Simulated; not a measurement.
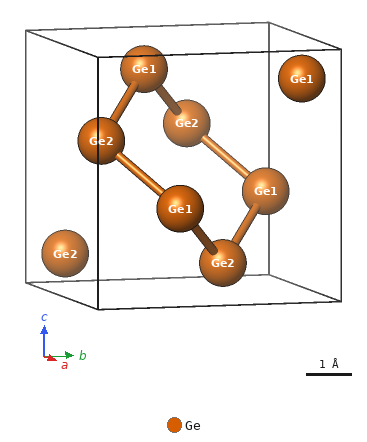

The input geometry (ball-and-stick view of the cell 4 times as large as that of the calculation, set on its symmetry axes, seen slightly off an axis; atoms are numbered from 1 in the order of the input). An atom can appear more than once, as a periodic image. Near neighbours in the periodic cell (some may lie outside the picture): Ge has 4 Ge at 2.45 Å.

## Ge: geometry relaxation (part 1 of 2)

System: Ge (Fd-3m, 2 atoms in the cell).
Method: DFT, r2SCAN, PAW with the program's default frozen-core files, scalar-relativistic, no spin polarisation.

The structure was built on a prototype by a generator; it need not be a known phase. It belongs to a series of runs on one base structure; here: bulk cell relaxed. Figures and captions count atoms from 1; the log counts them from 0 in places.

Input file
```yaml
crystal:
  lattice:
    - [0.0, 2.8285347457, 2.8285347457]
    - [2.8285347457, 0.0, 2.8285347457]
    - [2.8285347457, 2.8285347457, 0.0]
  atoms:
    - { symbol: Ge, position: [-0.125, -0.125, -0.125] }
    - { symbol: Ge, position: [0.125, 0.125, 0.125] }
kpoints:
  mp_grid: { grid: [10, 10, 10] }
scf:
  occupations: { method: fermi_dirac, width: 0.02 }
hamiltonian:
  xc: r2scan
  pseudopotentials: { kind: paw }
output:
  forces: true
  stress: true
  write_density: true
  write_potential: true
  elf: true
  volumetric_format: npy
relax:
  f_tol: 0.005
  max_steps: 40
  cell: {}
```

Launched with:
```bash
dft run input.yaml --threads 2 --pin off --max-ram 4096MiB --backend cpu --events-out ev --progress --plain --runs-dir out
```

Output
```
Engine: dft, aarch64-unknown-linux-gnu
Pseudopotentials: kind: paw
Pseudopotential: Ge, paw, valence charge 14, recommended cutoff 500 eV (meta_gga), Ge.paw
Functional definition: r2SCAN
  parameter k0 = 0.174
  parameter k1 = 0.065
  parameter a1 = 4.9479
  exchange = r2scan_x(k0 = k0, k1 = k1, a1 = a1)
  correlation = r2scan_c
Crystal: 2 atoms, lattice volume = 45.260 Å³
Basis set: ecut = 500 eV, 1139 PW (Γ), exchange–correlation on 120×120×120 points (64 copies of the dense FFT grid, shifted against one another)
Bands: 18, of which v1, the nominal top of the filled ones, is band 14 counted from 1 (13 counted from 0)
Symmetry: 48 space group operations
Space group: Fd-3m (ITA 227), of the structure as read, at distance tolerance 3.6e-5 Å
k-points: 47 of 1000
Non-local potential: Ge, projectors of the file, l = 0: 2, l = 1: 2, l = 2: 3, l = 3: 1
PAW form: soft (Blöchl's): semilocal exchange-correlation on the pseudo side does not see the compensation charge
PAW frozen core: Ge, regenerated for the run's functional (the file was generated under x = pbe(κ = 0.804, μ = 0.2195149727645171), c = pbe(β = 0.06672455060314922))
PAW one-centre angular grid: Ge, 590 points (default); XC on 160 Gauss nodes
Initial density: superposition of atomic densities (neutral atoms: chi_scale 0, normalization atom), corrected by the library's trained network
Initial wavefunctions: pseudopotential atomic-orbital guess
Functional: x = r2scan, c = r2scan; τ floored in thin density (d = 2e-4 eV/Å³)
SCF iter   1: F=—  HF=-8605.800990 eV  |F-HF|=—  |Δ(HF+E_count)|=         —  Δρ=6.34e-3  dr2=5.71e-3  dr2_τ=4.56e-3  ethr=1.77e-3  ⟨swp⟩=6.0  Hψ=3974  notcnv=0
preconditioner: auto → none  [insulator: Δε(μ)=0.395 eV  Ē_g=24.442 eV  σ=0.020 eV  W_gap=1.00  n_scr=14 (ndim 8)  ℏωp=29.2 eV  f_vac=0.080  D(μ)=0.00/eV (n_scr^D=0)  ε∞_Penn≈2.4]
SCF iter   2: F=—  HF=-8605.810745 eV  |F-HF|=—  |Δ(HF+E_count)|=   9.76e-3  Δρ=1.40e-3  dr2=4.58e-4  dr2_τ=2.28e-5  ethr=2.04e-5  ⟨swp⟩=2.5  Hψ=2096  notcnv=0
SCF iter   3: F=—  HF=-8605.810768 eV  |F-HF|=—  |Δ(HF+E_count)|=   2.31e-5  Δρ=9.90e-4  dr2=1.34e-4  dr2_τ=1.71e-6  ethr=1.64e-6  ⟨swp⟩=2.0  Hψ=1392  notcnv=0
SCF iter   4: F=—  HF=-8605.810822 eV  |F-HF|=—  |Δ(HF+E_count)|=   5.37e-5  Δρ=4.00e-5  dr2=4.68e-7  dr2_τ=1.84e-8  ethr=4.78e-7  ⟨swp⟩=2.1  Hψ=979  notcnv=0
SCF iter   5: F=—  HF=-8605.810821 eV  |F-HF|=—  |Δ(HF+E_count)|=   6.81e-7  Δρ=7.60e-6  dr2=1.30e-8  dr2_τ=1.96e-10  ethr=1.67e-9  ⟨swp⟩=2.0  Hψ=1504  notcnv=0
SCF iter   6: F=-8605.810821 eV  HF=-8605.810821 eV  |F-HF|=3.33e-10  |Δ(HF+E_count)|=   1.02e-8  Δρ=1.28e-6  dr2=4.55e-10  dr2_τ=2.66e-11  ethr=4.63e-11  ⟨swp⟩=4.9  Hψ=4769  notcnv=0
SCF 1 converged in 6 iterations: F = -8605.810821 eV  dr2 = 4.55e-10
  greatest PAW one-centre occupation: 0.998 electrons in one spin orbital (limit 2), on the Ge atom at site 1 (counted from 0), in its partial waves of l = 2
relax step   1: F+E_penalty+E_count = -8605.81082114 eV  Δ(F+E_penalty+E_count) = +0.000e0 eV  max|allowed force component| = 2.313e-17 eV/Å  Δτ_max = 0.0000 Å  P = +0.676 GPa  Ω = 45.260 Å³  (6 SCF iters, dr2 threshold 1.00e-7 eV, accepted)
Crystal: 2 atoms, lattice volume = 45.622 Å³
Initial density: handed on by an earlier stage of this run
Initial wavefunctions: those handed on with the density
iter 1 solved again at ethr=2.53e-7 eV; its pass at ethr=3.10e-3 eV (dr2=7.08e-5 eV) is discarded
SCF iter   1: F=—  HF=-8605.811040 eV  |F-HF|=—  |Δ(HF+E_count)|=         —  Δρ=2.91e-4  dr2=5.84e-5  dr2_τ=1.28e-4  ethr=2.53e-7  ⟨swp⟩=2.0  Hψ=4734  notcnv=0
preconditioner: auto → none  [insulator: Δε(μ)=0.380 eV  Ē_g=24.253 eV  σ=0.020 eV  W_gap=1.00  n_scr=14 (ndim 8)  ℏωp=29.1 eV  f_vac=0.080  D(μ)=0.00/eV (n_scr^D=0)  ε∞_Penn≈2.4]
SCF iter   2: F=—  HF=-8605.811563 eV  |F-HF|=—  |Δ(HF+E_count)|=   5.22e-4  Δρ=1.96e-4  dr2=1.76e-5  dr2_τ=1.06e-7  ethr=2.09e-7  ⟨swp⟩=3.0  Hψ=1621  notcnv=0
SCF iter   3: F=—  HF=-8605.811569 eV  |F-HF|=—  |Δ(HF+E_count)|=   6.48e-6  Δρ=6.60e-5  dr2=1.03e-6  dr2_τ=5.03e-8  ethr=6.30e-8  ⟨swp⟩=2.0  Hψ=1504  notcnv=0
SCF iter   4: F=-8605.811567 eV  HF=-8605.811567 eV  |F-HF|=2.61e-9  |Δ(HF+E_count)|=   1.73e-6  Δρ=1.54e-5  dr2=1.11e-7  dr2_τ=2.01e-9  ethr=7.14e-10  ⟨swp⟩=8.0  Hψ=6285  notcnv=0
SCF 2 converged in 4 iterations: F = -8605.811567 eV  dr2 = 1.11e-7
relax step   2: F+E_penalty+E_count = -8605.81156727 eV  Δ(F+E_penalty+E_count) = -7.461e-4 eV  max|allowed force component| = 3.238e-17 eV/Å  Δτ_max = 0.0000 Å  P = +0.091 GPa  Ω = 45.622 Å³  energy of the carried Pulay correction = -1.144e-4 eV  (4 SCF iters, dr2 threshold 2.00e-7 eV, accepted)
Crystal: 2 atoms, lattice volume = 45.679 Å³
Basis set: ecut = 500 eV, 1211 PW (Γ), exchange–correlation on 120×120×120 points (64 copies of the dense FFT grid, shifted against one another)
iter 1 solved again at ethr=3.78e-9 eV; its pass at ethr=3.10e-3 eV (dr2=1.06e-6 eV) is discarded
SCF iter   1: F=—  HF=-8605.811554 eV  |F-HF|=—  |Δ(HF+E_count)|=         —  Δρ=3.51e-5  dr2=8.32e-7  dr2_τ=3.09e-6  ethr=3.78e-9  ⟨swp⟩=2.0  Hψ=4726  notcnv=0
preconditioner: auto → none  [insulator: Δε(μ)=0.359 eV  Ē_g=24.251 eV  σ=0.020 eV  W_gap=1.00  n_scr=14 (ndim 8)  ℏωp=29.1 eV  f_vac=0.075  D(μ)=0.00/eV (n_scr^D=0)  ε∞_Penn≈2.4]
SCF iter   2: F=—  HF=-8605.811566 eV  |F-HF|=—  |Δ(HF+E_count)|=   1.16e-5  Δρ=2.54e-5  dr2=2.85e-7  dr2_τ=2.21e-9  ethr=2.97e-9  ⟨swp⟩=2.0  Hψ=1505  notcnv=0
SCF iter   3: F=—  HF=-8605.811566 eV  |F-HF|=—  |Δ(HF+E_count)|=   1.54e-7  Δρ=9.23e-6  dr2=1.88e-8  dr2_τ=1.03e-9  ethr=7.43e-11  ⟨swp⟩=5.3  Hψ=5038  notcnv=0
SCF iter   4: F=-8605.811566 eV  HF=-8605.811566 eV  |F-HF|=7.28e-11  |Δ(HF+E_count)|=   3.18e-8  Δρ=2.43e-6  dr2=2.59e-9  dr2_τ=4.41e-11  ethr=6.72e-11  ⟨swp⟩=7.8  Hψ=5090  notcnv=0
SCF 3 converged in 4 iterations: F = -8605.811566 eV  dr2 = 2.59e-9
relax step   3: F+E_penalty+E_count = -8605.81156573 eV  Δ(F+E_penalty+E_count) = +1.540e-6 eV  max|allowed force component| = 1.850e-17 eV/Å  Δτ_max = 0.0000 Å  P = +0.001 GPa  Ω = 45.679 Å³  energy of the carried Pulay correction = -1.323e-4 eV  (4 SCF iters, dr2 threshold 2.08e-8 eV, accepted)
Initial wavefunctions: pseudopotential atomic-orbital guess (no wavefunctions were taken with the density)
iter 1 solved again at ethr=1.22e-7 eV; its pass at ethr=3.10e-3 eV (dr2=3.43e-5 eV) is discarded
SCF iter   1: F=—  HF=-8605.811702 eV  |F-HF|=—  |Δ(HF+E_count)|=         —  Δρ=5.25e-5  dr2=2.85e-8  dr2_τ=3.16e-8  ethr=1.22e-7  ⟨swp⟩=3.0  Hψ=5982  notcnv=0
preconditioner: auto → none  [insulator: Δε(μ)=0.357 eV  Ē_g=24.251 eV  σ=0.020 eV  W_gap=1.00  n_scr=14 (ndim 8)  ℏωp=29.1 eV  f_vac=0.075  D(μ)=0.00/eV (n_scr^D=0)  ε∞_Penn≈2.4]
SCF iter   2: F=—  HF=-8605.811712 eV  |F-HF|=—  |Δ(HF+E_count)|=   1.08e-5  Δρ=2.68e-5  dr2=1.25e-8  dr2_τ=7.07e-8  ethr=1.02e-10  ⟨swp⟩=2.0  Hψ=1505  notcnv=0
SCF iter   3: F=—  HF=-8605.811714 eV  |F-HF|=—  |Δ(HF+E_count)|=   1.25e-6  Δρ=7.25e-6  dr2=6.06e-10  dr2_τ=5.37e-9  ethr=4.47e-11  ⟨swp⟩=3.0  Hψ=1545  notcnv=0
SCF iter   4: F=—  HF=-8605.811714 eV  |F-HF|=—  |Δ(HF+E_count)|=   1.15e-7  Δρ=4.67e-7  dr2=3.11e-11  dr2_τ=7.58e-12  ethr=2.16e-12  ⟨swp⟩=2.0  Hψ=1505  notcnv=0
SCF iter   5: F=-8605.811714 eV  HF=-8605.811714 eV  |F-HF|=2.00e-11  |Δ(HF+E_count)|=  1.27e-11  Δρ=1.21e-7  dr2=3.59e-13  dr2_τ=1.38e-12  ethr=1.00e-12  ⟨swp⟩=5.1  Hψ=3209  notcnv=0
SCF 4 converged in 5 iterations: F = -8605.811714 eV  dr2 = 3.59e-13
relax step   4: F+E_penalty+E_count = -8605.81171365 eV  Δ(F+E_penalty+E_count) = -1.479e-4 eV  max|allowed force component| = 6.014e-17 eV/Å  Δτ_max = 0.0000 Å  P = +0.003 GPa  Ω = 45.679 Å³  stress off target by 3.33e-3 GPa  SCF on the basis re-selected at this cell (its energy is not comparable with the rows above)  (5 SCF iters)
```

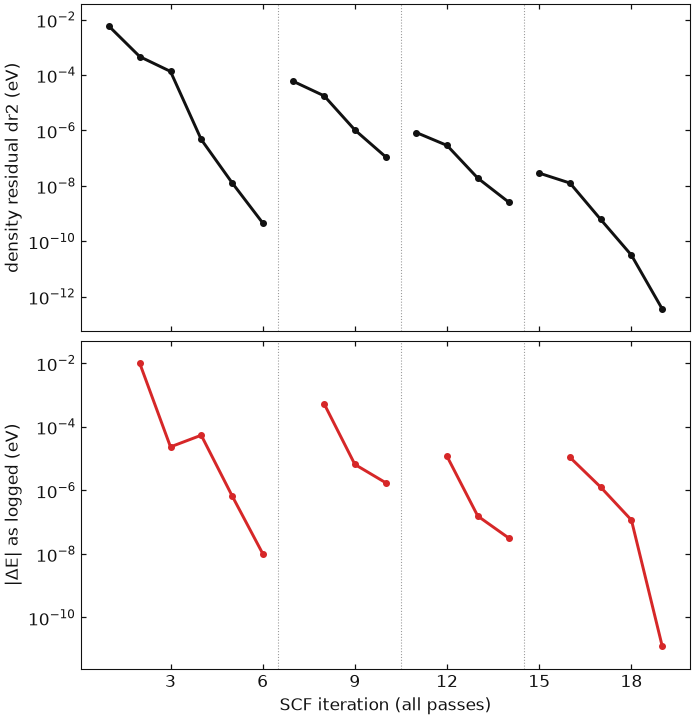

Convergence of the self-consistent field: density residual dr2 and size of the energy change against the SCF iteration. The dotted lines part the SCF passes of the relaxation: geometry steps, rejected trials and re-solves on a re-selected basis. The passes take 6, 4, 4 and 5 iterations.

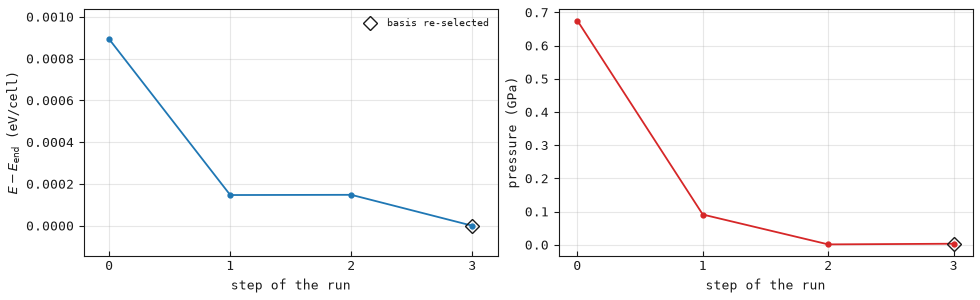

Progress of the relaxation, step by step (the first geometry is step 0 here and step 1 in the log). No atom moves by more than 0.005 Å relative to the cell. Over 2 geometry steps the energy falls by 0.7 meV per cell of the calculation. All forces vanish by symmetry, so only the cell relaxes. Pressure: 0.68 GPa at the start and 0.00 GPa at the end. A last SCF at the same geometry on a re-selected plane-wave basis shifts the energy by −0.1 meV per cell of the calculation.

```
basis re-selected at this cell: Δ(F+E_penalty+E_count) = -1.479e-4 eV, ΔP = +0.002 GPa vs the last step (what re-selecting the basis moved, of the pressure what is left beyond the Pulay correction that the steps carried, after the strain that the cell walked since its last selection, with what the two solves' SCF thresholds leave and, on support functions, any second-order correction that the steps lacked; it is no measure of the basis error at this ecutwfc). This SCF's stress stands 3.33e-3 GPa from its target on what of the cell is left free (relax.cell.stress_tol is 5.00e-2 GPa) and its largest allowed force component is 6.01e-17 eV/Å (relax.f_tol is 5.00e-3 eV/Å): within both
SCF converged after 5 iterations
Free energy (F): -8605.811714 eV
Harris-Foulkes:  -8605.811714 eV  (|F-HF|=2.00e-11)
Internal energy: -8605.811713 eV  (E = F + TS)
E sigma→0 (E₀):  -8605.811714 eV
Entropy (-TS):   -0.000000 eV (-0.000 meV/atom)
Fermi energy:    8.450193 eV
```

Time and hardware: the run behind this (2 atoms in its input) needed 7.1 s of wall time on 2 threads of Arm Neoverse V2, with a peak memory of 0.46 GiB. The host was shared, and the program was a development build.
